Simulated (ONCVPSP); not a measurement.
# Cu: generating and testing an ONCV potential

Aim: build the potential from the settings below, then test how well it stands in for the atom: other configurations, scattering, ghost states and the plane-wave cutoff that it needs.

Method: ONCVPSP 4.0.1.1 (patched build), LDA (Perdew-Wang 92), scalar-relativistic.

**1. The design**

The settings as typed:

| Quantity | Value |
| --- | --- |
| element | copper (Cu, Z = 29) |
| type | optimised norm-conserving Vanderbilt (ONCV) |
| frozen core | [Ne] |
| valence charge | 19 |
| reference configuration | 3s2 3p6 3d10 4s1 |
| partial waves | 3s+4s: rc 1.10 bohr, ncon 4, nbas 8, qcut 9 1/bohr, 2 projectors; 3p: rc 1.00 bohr, ncon 5, nbas 9, qcut 12.3 1/bohr, 1 projector; 3d: rc 0.80 bohr, ncon 3, nbas 7, qcut 17.7 1/bohr, 2 projectors, debl 1.4 Ha |
| local potential | polynomial inside 0.70 bohr (lpopt 5, dvloc0 2 Ha) |
| core correction | Teter function fitted to the true core (icmod 2), fcfact 0.3 |

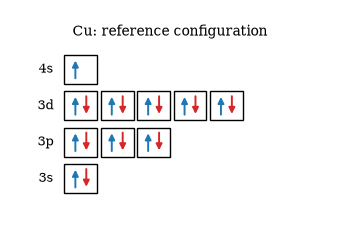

The outer shells as boxes. The arrows follow Hund's rule for the drawing; the calculation itself is spin-unpolarised.

The nodes and maxima of the atom's own shells, from an earlier all-electron run, set the scale for the radii.

All-electron outer shells of the reference configuration (LDA (PZ), scalar-relativistic, ld1.x):

| shell | level (eV) | outermost node (bohr) | outermost maximum (bohr) |
| --- | --- | --- | --- |
| 2p | -916.44 | – | 0.16 |
| 3s | -114.15 | 0.29 | 0.61 |
| 3p | -72.03 | 0.26 | 0.62 |
| 3d | -5.32 | – | 0.60 |
| 4s | -4.87 | 0.89 | 2.24 |
| 4p | -0.79 | 0.98 | 3.52 |

**2. Generation**

Cu.dat reads:

```
# ATOM AND REFERENCE CONFIGURATION
# atsym  z   nc   nv     iexc    psfile
  Cu 29.00    3    4  -001012      upf
#
#   n    l    f
    1    0    2.00
    2    0    2.00
    2    1    6.00
    3    0    2.00
    3    1    6.00
    3    2   10.00
    4    0    1.00
#
# PSEUDOPOTENTIAL AND OPTIMIZATION
# lmax
    2
#
#   l,   rc,      ep,       ncon, nbas, qcut
    0    1.10    0.00    4    8    9.00
    1    1.00    0.00    5    9   12.30
    2    0.80    0.00    3    7   17.70
#
# LOCAL POTENTIAL
# lloc, lpopt,  rc(5),   dvloc0
    4    5    0.70    2.00
#
# VANDERBILT-KLEINMAN-BYLANDER PROJECTORs
# l, nproj, debl
    0    2    1.20
    1    1    2.30
    2    2    1.40
#
# MODEL CORE CHARGE
# icmod, fcfact, rcfact
    2    0.30    0.95
#
# LOG DERIVATIVE ANALYSIS
# epsh1, epsh2, depsh
   -6.00    5.00    0.04
#
# OUTPUT GRID
# rlmax, drl
    6.00    0.01
#
# TEST CONFIGURATIONS
# ncnf
    4
# nvcnf
#   n    l    f
    4
    3    0    2.00
    3    1    6.00
    3    2   10.00
    4    0    0.00
#
    4
    3    0    2.00
    3    1    6.00
    3    2    9.00
    4    0    0.00
#
    4
    3    0    2.00
    3    1    6.00
    3    2    8.00
    4    0    0.00
#
    4
    3    0    2.00
    3    1    6.00
    3    2    9.00
    4    0    2.00
#
```

The run is started by

```console
$ oncvpsp.x < Cu.dat > Cu.out
```

What the program wrote to Cu.out (without the consistency checks and plot data):

```text
ONCVPSP  (Optimized Norm-Conservinng Vanderbilt PSeudopotential)
scalar-relativistic version 4.0.1.1, modified

#   n    l    f        energy (Ha)
    1    0    2.00    -3.2461996E+02
    2    0    2.00    -3.8968717E+01
    2    1    6.00    -3.3678021E+01
    3    0    2.00    -4.1949477E+00
    3    1    6.00    -2.6471307E+00
    3    2   10.00    -1.9566612E-01
    4    0    1.00    -1.7853985E-01

Reference configufation results
  iterations    39
  all-electron total energy (Ha)   -1.65226354D+03

Begin loop to  construct optimized pseudo wave functions
and semi-local pseudopoentials for all angular momenta

Calculating optimized projector #   1

 for l=   0

    Fraction of norm inside rc  0.914053
    Optimizing pswf for qcut=   8.99 a_B^-1,  ecut=  40.45 Ha
    Residual kinetic energy error=  1.99D-04 Ha

    Energy error per electron        Cutoff
         Ha          eV             Ha
         0.01000     0.27211       23.74
         0.00100     0.02721       34.08
         0.00010     0.00272       60.97
         0.00001     0.00027      146.84

Calculating optimized projector #   2

 for l=   0

    Fraction of norm inside rc  0.026018
    Optimizing pswf for qcut=   8.99 a_B^-1,  ecut=  40.45 Ha
    Residual kinetic energy error=  5.85D-05 Ha

    Energy error per electron        Cutoff
         Ha          eV             Ha
         0.01000     0.27211        9.04
         0.00100     0.02721       27.87
         0.00010     0.00272       38.23
         0.00001     0.00027       76.69

Calculating optimized projector #   1

 for l=   1

    Fraction of norm inside rc  0.814461
    Optimizing pswf for qcut=  12.28 a_B^-1,  ecut=  75.39 Ha
    Residual kinetic energy error=  1.49D-05 Ha

    Energy error per electron        Cutoff
         Ha          eV             Ha
         0.01000     0.27211       35.16
         0.00100     0.02721       43.73
         0.00010     0.00272       51.04
         0.00001     0.00027      109.74

   Wellstate for l =  2  n =  4
     eigenvalue =   1.2043
     asymptotic potential =   1.7043
     half-point radius =  2.8147

Calculating optimized projector #   1

 for l=   2

    Fraction of norm inside rc  0.451480
    Optimizing pswf for qcut=  17.72 a_B^-1,  ecut= 156.97 Ha
    Residual kinetic energy error=  2.10D-05 Ha

    Energy error per electron        Cutoff
         Ha          eV             Ha
         0.01000     0.27211      103.91
         0.00100     0.02721      124.73
         0.00010     0.00272      141.30
         0.00001     0.00027      347.83

Calculating optimized projector #   2

 for l=   2

    Fraction of norm inside rc  0.088605
    Optimizing pswf for qcut=  17.72 a_B^-1,  ecut= 156.97 Ha
    Residual kinetic energy error=  2.91D-06 Ha

    Energy error per electron        Cutoff
         Ha          eV             Ha
         0.01000     0.27211       92.01
         0.00100     0.02721      116.01
         0.00010     0.00272      135.05
         0.00001     0.00027      149.51

Construct Vanderbilt / Kleinmman-Bylander projectors

B matrix Hermiticity error, ll=   0
   1   2    4.3252E-04

  Orthonormal projector coefficients  1.9851E+01  3.3115E+00

B matrix Hermiticity error, ll=   2
   1   2    1.9371E-04

  Orthonormal projector coefficients -1.7914E+01 -4.3656E+00

Model core correction analysis
  based on d2Exc/dn_idn_j

d2excae - all-electron derivatives

   -4.111604D-02   -3.848420D-02   -2.743010D-02   -1.784614D-03
   -3.848430D-02   -3.698857D-02   -2.694409D-02   -2.188155D-03
   -2.743036D-02   -2.694427D-02   -2.406293D-02   -7.434485D-03
   -1.784612D-03   -2.188100D-03   -7.431552D-03   -3.348891D-02

d2excps - pseudofunction derivatives with no core correction

   -4.622296D-02   -4.095423D-02   -3.122152D-02   -2.129387D-03
   -4.095448D-02   -3.950665D-02   -3.056805D-02   -2.300800D-03
   -3.122186D-02   -3.056824D-02   -2.643457D-02   -7.587660D-03
   -2.129458D-03   -2.300747D-03   -7.584730D-03   -3.351219D-02

rms 2nd derivative error    2.568755E-03

amplitude prefactor, scale prefactor
    7.7412    1.2522

d2excps - pseudofunction derivatives with core correction

   -3.848732D-02   -3.730802D-02   -2.844793D-02   -1.726006D-03
   -3.730800D-02   -3.727333D-02   -2.875244D-02   -2.116744D-03
   -2.844809D-02   -2.875261D-02   -2.492943D-02   -7.448904D-03
   -1.725997D-03   -2.116686D-03   -7.445971D-03   -3.349106D-02

rms 2nd derivative error    1.093693E-03

Pseudoatom total energy -197.555993

Diagnostic tests using Vanderbilt-Kleinman-Bylander pseudopotentials
  1 or more projectors used as specified by nproj input data

   l    rcore       rmatch      e in        delta e   norm test  slope test

   0   1.1036626   1.1371722  -4.1949477   0.0000032   1.0002308   1.0002245
   0   1.1036626   1.1371722  -0.1785398   0.0000072   1.0000686   1.0000577

   1   1.0029254   1.0333764  -2.6471307  -0.0000302   0.9999893   1.0000171

   2   0.8037914   0.8281963  -0.1956661  -0.0000295   1.0001293   0.9999881
   2   0.8037914   0.8281963   1.2043339  -0.0000821   1.0003733   1.0003733

 Testing for bound ghosts
   n   l    E NL Schr. Eq   E Basis Diag.   E Cutoff

   1   0       -4.194944       -4.194935    216.44
   2   0       -0.178533        0.112476    216.44

   2   1       -2.647161       -2.646822    301.28

   3   2       -0.195696       -0.125631    398.42

 Testing for highly-localized positive-energy ghosts
       l    <radius>/rc     E Basis Diag.   E Cutoff

Test configuration 0

   n   l     f        eae           eps        diff
   1   0  2.0000 -324.61996195
   2   0  2.0000  -38.96871653
   2   1  6.0000  -33.67802090
   3   0  2.0000   -4.19494765   -4.19494447    3.18D-06
   3   1  6.0000   -2.64713068   -2.64716083   -3.02D-05
   3   2 10.0000   -0.19566612   -0.19569567   -2.95D-05
   4   0  1.0000   -0.17853985   -0.17853263    7.22D-06

    Total energies and differences
      AE_ref= -1.65226354D+03  AE_tst= -1.65226354D+03  dif=  0.00D+00
      PS_ref= -1.97555993D+02  PS_tst= -1.97555993D+02  dif=  1.14D-13
      PSP excitation error= -1.14D-13

Test configuration 1

psatom: WARNING lschvkbb convergence error n,l,iter=   3   2  31
ea(ii),et,emin,emax -3.488614E-01 -3.837475E-01 -3.837475E-01 -3.837475E-01
run_config: WARNING for fully non-local PS atom, stg. 1
 WARNING no output for configuration 2

Test configuration 2

   n   l     f        eae           eps        diff
   1   0  2.0000 -325.56606652
   2   0  2.0000  -39.91728589
   2   1  6.0000  -34.62600406
   3   0  2.0000   -5.13741963   -5.13767369   -2.54D-04
   3   1  6.0000   -3.58579148   -3.58597328   -1.82D-04
   3   2  9.0000   -1.10195248   -1.10207023   -1.18D-04

    Total energies and differences
      AE_ref= -1.65226354D+03  AE_tst= -1.65115671D+03  dif=  1.11D+00
      PS_ref= -1.97555993D+02  PS_tst= -1.96449058D+02  dif=  1.11D+00
      PSP excitation error= -1.05D-04

Test configuration 3

psatom: WARNING lschvkbb convergence error n,l,iter=   3   2   3
ea(ii),et,emin,emax -1.956957E-01 -2.152652E-01 -2.152652E-01 -2.152652E-01
run_config: WARNING for fully non-local PS atom, stg. 1
 WARNING no output for configuration 4

Test configuration 4

   n   l     f        eae           eps        diff
   1   0  2.0000 -324.81129017
   2   0  2.0000  -39.18129372
   2   1  6.0000  -33.88838731
   3   0  2.0000   -4.38840659   -4.38925156   -8.45D-04
   3   1  6.0000   -2.83605726   -2.83670540   -6.48D-04
   3   2  9.0000   -0.35991576   -0.35978955    1.26D-04
   4   0  2.0000   -0.22200894   -0.22206756   -5.86D-05

    Total energies and differences
      AE_ref= -1.65226354D+03  AE_tst= -1.65218958D+03  dif=  7.40D-02
      PS_ref= -1.97555993D+02  PS_tst= -1.97482129D+02  dif=  7.39D-02
      PSP excitation error=  9.07D-05
```

Wall time 2.5 s (1 thread of Intel Xeon 6975P-C, shared host).

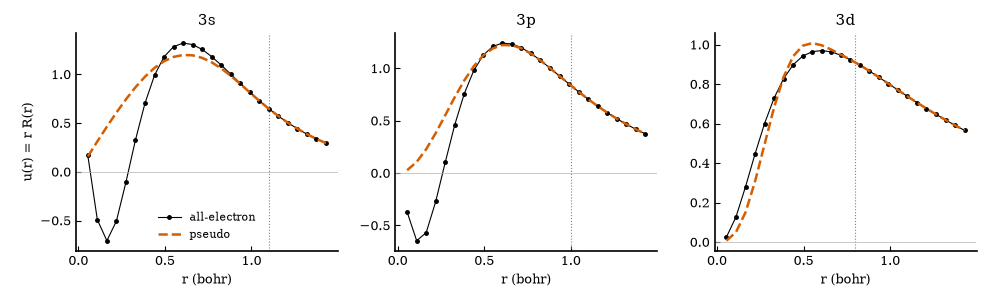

All-electron and pseudo partial waves (3s, 3p, 3d), with the matching radii dotted. The curves join 26 sampled radii, too few to resolve the innermost nodes.

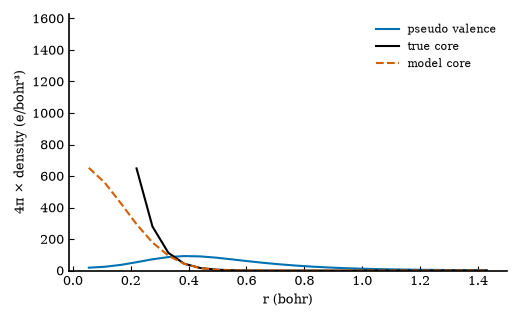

Valence density, true core and model core. The true core is left out near the nucleus, where the program caps it.

**3. Transferability, from the output's test configurations**

2 tests gave no usable energy difference (3s2 3p6 3d10 4s0; 3s2 3p6 3d8 4s0).

Excitation and ionisation energies from 3s2 3p6 3d10 4s1, with the error of the potential.

```tsv
valence configuration	charge	ΔE all-electron (eV)	error AE − PS (meV)
3s2 3p6 3d9 4s0	+2	30.118	-2.9
3s2 3p6 3d9 4s2	0	2.012	+2.5
```

**4. Scattering by logarithmic derivatives**

Taken from the files of the generation run. The phase is arctan(r·R′/R) of the radial function R, unwrapped, with energies in Ha. A pole is an energy at which the radial function vanishes at the test radius. The pseudo phase is shifted by a multiple of π to meet the all-electron one at the reference energy. Levels narrower than the energy grid can be missing from the poles. The last column is the largest difference on the grid between −0.5 and +0.5 Ha.

```tsv
channel	radius (bohr)	reference (Ha)	poles AE	poles PS	window around the reference with phases within 0.05 rad (Ha)	largest difference near zero (rad)
s	1.12	-0.18	-3.02	-3.02	the whole range	0.000
p	1.01	-2.65	-0.49	-0.51	below 4.5	0.004
d	0.81	-0.20	4.36	4.36	the whole range	0.000
```

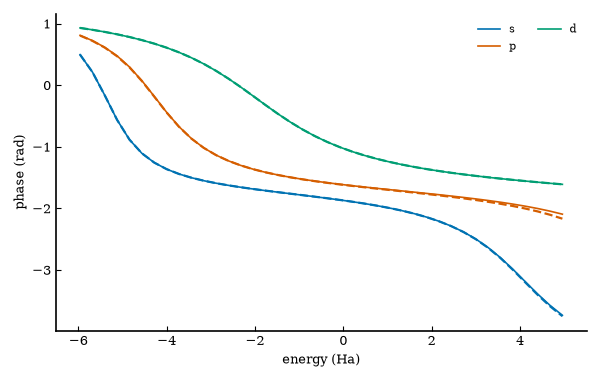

All-electron (solid) and pseudo (dashed) phases against energy.

**5. Convergence and ghost test**

Read off the output, the cutoffs (Ha) at which the residual kinetic energy of the hardest occupied pseudo-wave falls to 1 and 0.1 mHa per electron: 125 Ha and 141 Ha.

The program's own ghost test: no bound ghost flagged; no localised positive-energy state flagged.

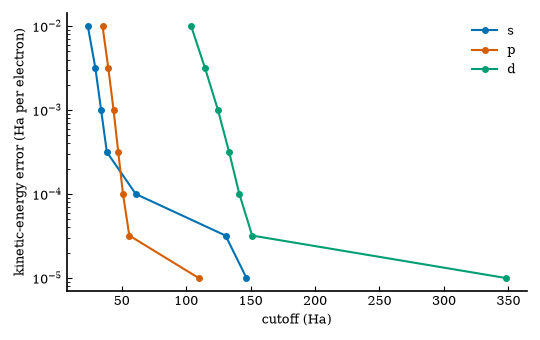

Convergence profile of the first projector's wave in each channel.

**6. Outcome**

| quantity | value |
| --- | --- |
| cutoffs for 1 and 0.1 mHa per electron, occupied waves | 125 Ha and 141 Ha |
| bound ghosts | none found |
| GHOST(+) flags | none at low energy |
| largest test error (AE − PS) | -2.9 meV, for 3s2 3p6 3d9 4s0 (2 tests unsolved) |
| largest phase difference near zero energy, channels read | 0.004 rad |
| rms error of d²Exc/dn², without and with the model core | 2.57 and 1.09 mHa |

**Reading.** By total energies transferability is very good where solved: the largest error is 2.9 meV on 30.1 eV, for 3s2 3p6 3d9 4s0. Of the tests 2 gave no usable energy difference, which is a warning in itself. It counts as very hard, with 125 Ha needed at the looser tolerance. At the looser tolerance the 3d wave is the slowest; 3p needs 44 Ha. It is free of bound ghosts as far as tested. Near zero energy the phases of the channels with partial waves agree within 0.004 rad. All of this concerns the isolated atom, not yet a solid.
